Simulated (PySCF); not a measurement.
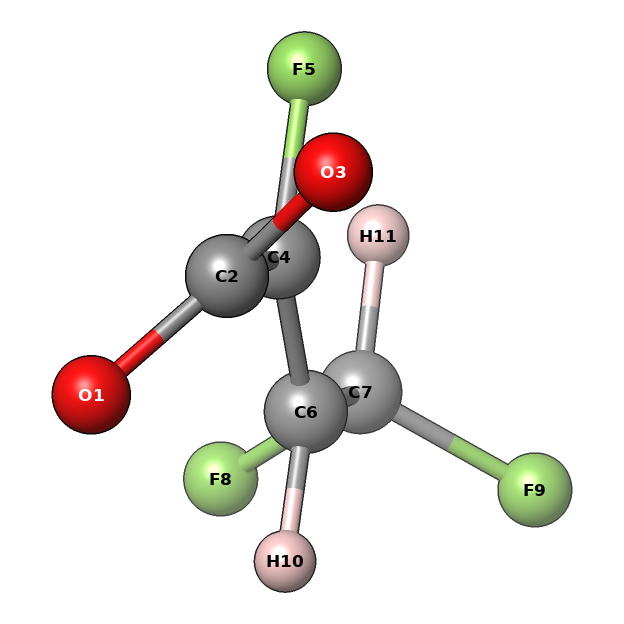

C7 lies behind C6. The molecule seen a little off the C6–C7 bond, C6 in front. Distant atoms are faded towards the background colour. Charge −1, singlet. Geometry: an image of a reaction path computed with GFN2-xTB, not a minimum.

What is the torsion angle C4–C6–C7–F8? The sign is positive where the front bond must turn clockwise to cover the back bond.

Answer. −121°, anticlinal.

Timing: the PBE0/pcSseg-1 NMR shielding run behind this (11 atoms in its input) took 32 s of wall time on one thread of Arm Neoverse N1, with a peak memory of 0.74 GiB. The host was shared, so the time is rough.
